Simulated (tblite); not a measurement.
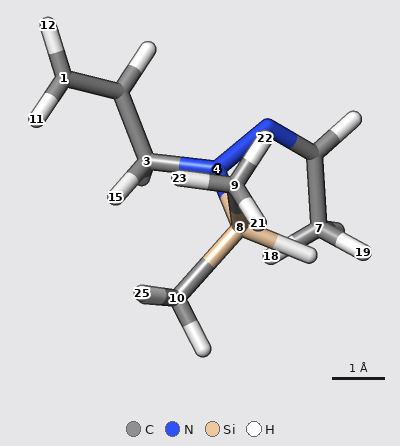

*The input geometry (stick view, seen at a tilt; atoms are numbered from 1 in the order of the input).*

Run report: C7H16N2Si, geometry relaxation (part 1 of 4)

The run: geometry relaxation of C7H16N2Si. Method and program: GFN2-xTB geometry optimisation, gas phase (tblite 0.8.0).

## Input file
```
{"job": {"kind": "relax", "xc": "GFN2-xTB", "basis": "xTB"}, "charge": 0, "multiplicity": 1}
C      3.449500    -0.765800     0.240500
C      2.252800    -1.351600     0.053500
C      1.165600    -0.735200    -0.714300
N     -0.038000    -0.522800     0.074400
N     -0.645600    -1.654300     0.662600
C     -1.798300    -2.041300     0.231800
C     -2.554300    -1.366900    -0.852100
Si    -0.757200     1.083800     0.374100
C     -0.050100     1.850900     1.940300
C     -0.257800     2.208700    -1.020900
H      3.649400     0.215500    -0.185500
H      4.198100    -1.286000     0.828800
H      2.063800    -2.333800     0.507300
H      0.966200    -1.307400    -1.647100
H      1.497300     0.290200    -1.021700
H     -2.238300    -2.926800     0.724000
H     -3.031800    -2.206400    -1.430400
H     -1.939400    -0.735000    -1.505700
H     -3.449100    -0.814900    -0.433500
H     -2.214300     1.035900     0.471800
H     -0.680500     2.768200     2.123300
H     -0.175600     1.180700     2.805300
H      1.000200     2.141600     1.734900
H      0.186800     1.616400    -1.832200
H      0.520600     2.943700    -0.671100
H     -1.141200     2.735200    -1.444900
```

The first line tells a small driver script what to run in tblite; the rest is the geometry in Å.

Run on 1 CPU thread, shared host.

Command:
```bash
OMP_NUM_THREADS=1 python <driver script> task.json out
```

## Log
```
step      E/eV     max force
  0    -833.47288    2.207
  1    -833.74405    1.409
  2    -833.84270    0.689
  3    -833.90600    0.477
  4    -833.95154    0.322
  5    -833.96430    0.341
  6    -833.98246    0.324
  7    -833.99936    0.308
  8    -834.00840    0.291
  9    -834.01695    0.178
 10    -834.02386    0.193
 11    -834.03153    0.226
 12    -834.03989    0.219
 13    -834.04893    0.187
 14    -834.05714    0.174
 15    -834.06454    0.162
 16    -834.07145    0.184
 17    -834.07746    0.189
 18    -834.08279    0.188
 19    -834.08782    0.161
 20    -834.09277    0.169
 21    -834.09784    0.156
 22    -834.10257    0.126
 23    -834.10670    0.121
 24    -834.11086    0.141
 25    -834.11544    0.147
 26    -834.12032    0.144
 27    -834.12538    0.168
 28    -834.13063    0.182
 29    -834.13640    0.163
 30    -834.14266    0.169
 31    -834.14830    0.152
 32    -834.15245    0.155
 33    -834.15574    0.146
 34    -834.15973    0.142
 35    -834.16613    0.199
 36    -834.17579    0.234
 37    -834.18659    0.264
 38    -834.19556    0.238
 39    -834.19588    0.378
 40    -834.20769    0.186
 41    -834.21168    0.144
 42    -834.22177    0.137
 43    -834.22538    0.162
 44    -834.23026    0.151
 45    -834.23459    0.119
 46    -834.23924    0.109
 47    -834.24234    0.132
 48    -834.24535    0.142
 49    -834.24800    0.136
 50    -834.25073    0.120
 51    -834.25346    0.111
 52    -834.25598    0.127
 53    -834.25792    0.110
 54    -834.26005    0.116
 55    -834.26239    0.110
 56    -834.26453    0.098
 57    -834.26723    0.110
 58    -834.27010    0.146
 59    -834.27296    0.142
 60    -834.27535    0.115
 61    -834.27709    0.113
 62    -834.27864    0.088
 63    -834.28046    0.110
 64    -834.28249    0.100
 65    -834.28440    0.092
 66    -834.28590    0.078
 67    -834.28704    0.085
 68    -834.28790    0.083
 69    -834.28861    0.059
 70    -834.28917    0.048
 71    -834.28975    0.059
 72    -834.29049    0.071
 73    -834.29150    0.071
 74    -834.29284    0.069
 75    -834.29460    0.097
 76    -834.29686    0.109
 77    -834.29950    0.099
 78    -834.30207    0.088
 79    -834.30390    0.106
 80    -834.30484    0.093
 81    -834.30617    0.071
 82    -834.30743    0.068
 83    -834.30879    0.068
 84    -834.30973    0.059
 85    -834.31043    0.056
 86    -834.31100    0.058
 87    -834.31163    0.053
 88    -834.31233    0.048
 89    -834.31303    0.054
 90    -834.31363    0.048
 91    -834.31415    0.050
 92    -834.31460    0.058
 93    -834.31508    0.052
 94    -834.31573    0.049
 95    -834.31663    0.054
 96    -834.31744    0.047
 97    -834.31819    0.054
 98    -834.31884    0.063
 99    -834.31954    0.057
100    -834.32023    0.057
101    -834.32089    0.053
102    -834.32146    0.050
103    -834.32219    0.061
104    -834.32320    0.061
105    -834.32402    0.050
106    -834.32453    0.049
107    -834.32485    0.052
108    -834.32517    0.050
109    -834.32558    0.039
110    -834.32592    0.039
111    -834.32616    0.040
112    -834.32631    0.037
113    -834.32647    0.032
114    -834.32666    0.029
115    -834.32697    0.030
116    -834.32720    0.040
117    -834.32756    0.043
118    -834.32799    0.045
119    -834.32847    0.043
120    -834.32890    0.045
121    -834.32928    0.039
122    -834.32966    0.036
123    -834.33006    0.043
124    -834.33049    0.037
125    -834.33079    0.034
126    -834.33106    0.031
127    -834.33129    0.036
128    -834.33164    0.034
129    -834.33193    0.031
130    -834.33219    0.030
131    -834.33238    0.029
132    -834.33257    0.024
133    -834.33280    0.037
134    -834.33310    0.047
135    -834.33344    0.045
136    -834.33385    0.050
137    -834.33427    0.048
138    -834.33465    0.037
139    -834.33492    0.031
140    -834.33516    0.026
141    -834.33545    0.030
142    -834.33578    0.032
143    -834.33611    0.038
144    -834.33643    0.043
145    -834.33683    0.041
146    -834.33737    0.050
147    -834.33793    0.046
148    -834.33842    0.053
149    -834.33882    0.043
150    -834.33930    0.047
151    -834.34000    0.063
152    -834.34082    0.068
153    -834.34161    0.065
154    -834.34232    0.059
155    -834.34281    0.055
156    -834.34334    0.070
157    -834.34380    0.049
158    -834.34457    0.049
159    -834.34496    0.050
160    -834.34582    0.050
161    -834.34643    0.057
162    -834.34705    0.052
163    -834.34768    0.049
164    -834.34833    0.056
165    -834.34857    0.119
166    -834.34940    0.088
167    -834.34993    0.048
168    -834.35071    0.047
169    -834.35147    0.059
170    -834.35220    0.052
171    -834.35300    0.045
172    -834.35388    0.058
173    -834.35484    0.067
174    -834.35568    0.053
175    -834.35644    0.050
176    -834.35700    0.047
177    -834.35752    0.058
178    -834.35800    0.053
179    -834.35845    0.046
180    -834.35883    0.043
181    -834.35926    0.046
182    -834.35987    0.044
183    -834.36074    0.054
184    -834.36176    0.065
185    -834.36284    0.074
186    -834.36383    0.090
187    -834.36424    0.159
188    -834.36588    0.077
189    -834.36746    0.082
190    -834.36970    0.087
191    -834.37188    0.102
192    -834.37414    0.095
193    -834.37577    0.097
194    -834.37647    0.168
195    -834.37823    0.118
196    -834.37958    0.085
197    -834.38173    0.110
198    -834.38357    0.065
199    -834.38460    0.077
200    -834.38576    0.060
201    -834.38691    0.045
202    -834.38737    0.086
203    -834.38787    0.051
204    -834.38821    0.038
205    -834.38852    0.035
206    -834.38886    0.045
207    -834.38933    0.050
208    -834.38969    0.048
209    -834.39002    0.041
210    -834.39032    0.037
211    -834.39072    0.039
212    -834.39126    0.059
213    -834.39188    0.075
214    -834.39248    0.057
215    -834.39297    0.047
216    -834.39337    0.044
217    -834.39380    0.044
218    -834.39428    0.047
219    -834.39470    0.055
220    -834.39498    0.046
221    -834.39514    0.019
222    -834.39522    0.021
223    -834.39528    0.018
224    -834.39533    0.013
225    -834.39539    0.012
226    -834.39547    0.013
227    -834.39555    0.016
228    -834.39562    0.015
229    -834.39568    0.013
230    -834.39574    0.014
231    -834.39580    0.017
232    -834.39586    0.018
233    -834.39592    0.019
234    -834.39599    0.018
235    -834.39608    0.020
236    -834.39620    0.022
237    -834.39638    0.026
238    -834.39658    0.024
239    -834.39676    0.021
240    -834.39688    0.019
241    -834.39697    0.019
242    -834.39703    0.018
243    -834.39709    0.014
244    -834.39714    0.011
245    -834.39717    0.009
```

## Trajectory as extended XYZ (Å, eV, eV/Å), 31 of the 246 frames kept, from step=0 to step=245
```
26
Properties=species:S:1:pos:R:3:forces:R:3 step=0 energy=-833.47288
C     3.4495   -0.7658    0.2405   -1.2600  -0.6760  -0.0810
C     2.2528   -1.3516    0.0535    1.8170  -0.2540   0.8100
C     1.1656   -0.7352   -0.7143   -0.3620   1.0950  -0.3430
N    -0.0380   -0.5228    0.0744   -1.2210   0.7370   0.1390
N    -0.6456   -1.6543    0.6626   -0.5100  -0.8360  -0.7230
C    -1.7983   -2.0413    0.2318    1.5460   0.9530   0.6480
C    -2.5543   -1.3669   -0.8521   -1.9620  -0.9510  -0.3390
Si   -0.7572    1.0838    0.3741    0.4130  -1.5350   0.1650
C    -0.0501    1.8509    1.9403   -0.5420   0.7240   0.2490
C    -0.2578    2.2087   -1.0209    0.4800   0.9410  -0.9170
H     3.6494    0.2155   -0.1855    0.1530  -0.4020   0.2380
H     4.1981   -1.2860    0.8288   -0.0200   0.4220  -0.2440
H     2.0638   -2.3338    0.5073   -0.0420   0.4990  -0.2740
H     0.9662   -1.3074   -1.6471   -0.1740  -0.0050   0.3890
H     1.4973    0.2902   -1.0217   -0.2000  -0.7990   0.1190
H    -2.2383   -2.9268    0.7240    0.3670   0.6790  -0.2590
H    -3.0318   -2.2064   -1.4304    0.4650   0.7840   0.0900
H    -1.9394   -0.7350   -1.5057   -0.3400  -0.2530   0.4440
H    -3.4491   -0.8149   -0.4335    1.0990  -0.2540  -0.4330
H    -2.2143    1.0359    0.4718   -0.1140  -0.1470   0.0450
H    -0.6805    2.7682    2.1233    0.9680  -0.7730   0.0840
H    -0.1756    1.1807    2.8053    0.4560   0.5090  -0.3660
H     1.0002    2.1416    1.7349   -0.7130  -0.1890   0.6790
H     0.1868    1.6164   -1.8322   -0.1890   0.4800   0.1100
H     0.5206    2.9437   -0.6711   -0.9930  -0.5970  -0.5660
H    -1.1412    2.7352   -1.4449    0.8790  -0.1520   0.3330
26
Properties=species:S:1:pos:R:3:forces:R:3 step=8 energy=-834.00840
C     3.4347   -0.7857    0.2591    0.0170  -0.0010   0.0440
C     2.2538   -1.3536    0.0970    0.0510   0.0550  -0.0550
C     1.1571   -0.7065   -0.6934   -0.0220  -0.0360   0.0530
N    -0.0853   -0.5057    0.0253   -0.0370   0.0040  -0.0120
N    -0.6052   -1.6770    0.5766   -0.1030   0.0340  -0.0190
C    -1.7695   -2.0186    0.2196   -0.0860   0.0030  -0.0790
C    -2.6163   -1.4104   -0.8555    0.0690   0.0220   0.0100
Si   -0.7512    1.0542    0.3640    0.1850   0.2100   0.0780
C    -0.0732    1.8609    1.9509    0.0900   0.0140   0.0600
C    -0.2478    2.2032   -1.0671   -0.0220   0.0820  -0.0350
H     3.6661    0.1829   -0.1608   -0.0600  -0.0540   0.0330
H     4.2321   -1.2526    0.8123   -0.0160  -0.0500   0.0100
H     2.0317   -2.3308    0.5023   -0.0350   0.0820   0.0590
H     0.9230   -1.3279   -1.5726    0.1340  -0.0590  -0.0150
H     1.4923    0.2721   -1.0289    0.0700  -0.0270  -0.0770
H    -2.1779   -2.8816    0.7338    0.0970  -0.0290  -0.0460
H    -3.0360   -2.2107   -1.4671   -0.0570   0.0870   0.0990
H    -1.9941   -0.7621   -1.4760   -0.1290  -0.0810   0.0120
H    -3.4242   -0.8051   -0.4426    0.0000  -0.1640  -0.0410
H    -2.2116    0.9857    0.4815   -0.0050  -0.0850   0.0260
H    -0.6231    2.7747    2.1682    0.0430  -0.0900   0.0620
H    -0.1284    1.2097    2.8203   -0.0810   0.0480  -0.0630
H     0.9730    2.1364    1.8279   -0.0330  -0.0190   0.0170
H     0.1889    1.6711   -1.9072   -0.0850   0.1010  -0.0180
H     0.4708    2.9386   -0.7196    0.0590  -0.0290  -0.0510
H    -1.1010    2.7614   -1.4349   -0.0480  -0.0170  -0.0500
26
Properties=species:S:1:pos:R:3:forces:R:3 step=16 energy=-834.07145
C     3.4378   -0.7966    0.2909   -0.0030   0.0250   0.0320
C     2.2432   -1.3344    0.1406    0.0360   0.0160   0.0250
C     1.1723   -0.7057   -0.6944    0.0490  -0.0450  -0.0240
N    -0.0973   -0.4696   -0.0404    0.0090  -0.0110  -0.0320
N    -0.6133   -1.6305    0.5435   -0.0570  -0.0460  -0.1270
C    -1.7636   -2.0176    0.1904   -0.0680  -0.0470  -0.1140
C    -2.6617   -1.4404   -0.8618    0.0440   0.0240   0.0380
Si   -0.7001    1.1021    0.3575    0.1180   0.1290   0.0570
C    -0.0437    1.8745    1.9805    0.0280  -0.0070   0.0220
C    -0.2599    2.2505   -1.1013    0.0170   0.0230  -0.0350
H     3.6644    0.1685   -0.1343    0.0800  -0.0230  -0.0180
H     4.2346   -1.2835    0.8274   -0.0440   0.0230   0.0620
H     1.9884   -2.2923    0.5658   -0.0090  -0.0240   0.0780
H     0.9907   -1.3839   -1.5421   -0.0490  -0.0380  -0.0700
H     1.5258    0.2439   -1.0889    0.0260   0.0660  -0.0050
H    -2.1057   -2.9158    0.6929   -0.0040   0.0280   0.0110
H    -3.1064   -2.2371   -1.4606    0.0950   0.0110   0.1040
H    -2.0724   -0.7789   -1.4986   -0.1330  -0.0360   0.0040
H    -3.4759   -0.8638   -0.4219    0.0610  -0.0450   0.0160
H    -2.1422    0.9155    0.5121   -0.1230   0.0550   0.0200
H    -0.5855    2.7813    2.2416    0.0230  -0.0190  -0.1050
H    -0.1538    1.1967    2.8246    0.0410  -0.0380  -0.0930
H     1.0110    2.1361    1.9038   -0.0610  -0.0430   0.0190
H     0.1291    1.7319   -1.9717   -0.0200  -0.1100   0.0310
H     0.4932    2.9709   -0.7974   -0.0520   0.0670  -0.0160
H    -1.1296    2.8010   -1.4450   -0.0030   0.0660   0.1200
26
Properties=species:S:1:pos:R:3:forces:R:3 step=24 energy=-834.11086
C     3.4392   -0.7976    0.3347    0.0200   0.0080  -0.0290
C     2.2363   -1.3143    0.1720    0.0130   0.0550   0.1080
C     1.1918   -0.7098   -0.7178    0.1200   0.0010  -0.0280
N    -0.1028   -0.4488   -0.1193    0.0850  -0.0510  -0.0010
N    -0.5990   -1.6204    0.4605   -0.0310   0.0010   0.0560
C    -1.7515   -2.0235    0.1429   -0.0370   0.0130  -0.0220
C    -2.7058   -1.4601   -0.8607   -0.0020  -0.0200   0.0340
Si   -0.6609    1.1287    0.3472    0.0960  -0.0060   0.0260
C    -0.0078    1.8663    1.9835    0.0100  -0.0430  -0.0050
C    -0.2704    2.2968   -1.1068   -0.0170  -0.0180  -0.0200
H     3.7194    0.1324   -0.1335    0.0360   0.0010  -0.0350
H     4.2064   -1.2841    0.9149   -0.0740   0.0380   0.0650
H     1.9593   -2.2366    0.6578   -0.0800  -0.0370   0.0140
H     1.0276   -1.4176   -1.5454   -0.0020  -0.0050  -0.0520
H     1.5679    0.2219   -1.1307    0.0180   0.1260  -0.0600
H    -2.0636   -2.9282    0.6550    0.0260   0.0220  -0.0210
H    -3.1365   -2.2879   -1.4226   -0.0380   0.0590  -0.0250
H    -2.1883   -0.7771   -1.5350   -0.0490  -0.0470   0.0800
H    -3.5145   -0.9211   -0.3692    0.0000  -0.0210  -0.0170
H    -2.1011    0.9359    0.5384   -0.0990   0.0240  -0.0240
H    -0.5517    2.7744    2.2368    0.0390  -0.0600  -0.0130
H    -0.1593    1.1554    2.7923    0.0310   0.0480   0.0180
H     1.0508    2.1164    1.9615   -0.0410  -0.0530  -0.0570
H     0.0496    1.7372   -1.9797   -0.0150   0.0550  -0.0610
H     0.4998    3.0272   -0.8768    0.0100  -0.0850   0.0700
H    -1.1560    2.8572   -1.3868   -0.0210  -0.0040   0.0000
26
Properties=species:S:1:pos:R:3:forces:R:3 step=33 energy=-834.15574
C     3.4480   -0.7884    0.4054   -0.0060  -0.0070  -0.0180
C     2.2299   -1.2579    0.2168   -0.0190   0.0780   0.0900
C     1.2482   -0.6929   -0.7639    0.0250  -0.0060  -0.0030
N    -0.0753   -0.4432   -0.2100   -0.0540  -0.0810  -0.0930
N    -0.5722   -1.6174    0.3569   -0.0230  -0.0630   0.0080
C    -1.7368   -2.0254    0.0936   -0.0530  -0.0200  -0.0220
C    -2.7785   -1.4860   -0.8372    0.0320   0.0320   0.0330
Si   -0.6308    1.1165    0.3166    0.0250  -0.0390   0.0260
C     0.0420    1.8061    1.9695    0.0120  -0.0010  -0.0540
C    -0.3013    2.3159   -1.1229    0.0090   0.0260   0.0460
H     3.8267    0.0455   -0.1644    0.0040   0.0280   0.0330
H     4.1268   -1.2257    1.1193   -0.0140   0.0020  -0.0330
H     1.8575   -2.1023    0.7773   -0.0220   0.0110   0.0510
H     1.1270   -1.4244   -1.5774   -0.0270  -0.0120  -0.0180
H     1.6250    0.2322   -1.1966   -0.0070   0.0830   0.0310
H    -1.9984   -2.9408    0.6157    0.0050   0.0010  -0.0260
H    -3.2139   -2.3141   -1.3988    0.0410   0.0410   0.0510
H    -2.3423   -0.7672   -1.5279    0.0140   0.0220   0.0560
H    -3.5829   -1.0005   -0.2855    0.0360   0.0040   0.0150
H    -2.0782    0.9891    0.5193   -0.0800  -0.1200  -0.0230
H    -0.4793    2.7310    2.2064    0.0500  -0.0180   0.0380
H    -0.1246    1.1162    2.7947   -0.0120   0.0100  -0.0940
H     1.1061    2.0283    1.9473   -0.0060  -0.0320  -0.0660
H    -0.0693    1.8073   -2.0538   -0.0070   0.0190   0.0380
H     0.5097    2.9978   -0.8949    0.0760   0.0100  -0.0300
H    -1.1842    2.9227   -1.2918    0.0010   0.0300  -0.0360
```

The GFN2-xTB geometry optimisation behind this (26 atoms in its input) took 2.3 s of wall time on one thread of Arm Neoverse V2, with a peak memory of 0.19 GiB. The machine was shared, so the time is rough.
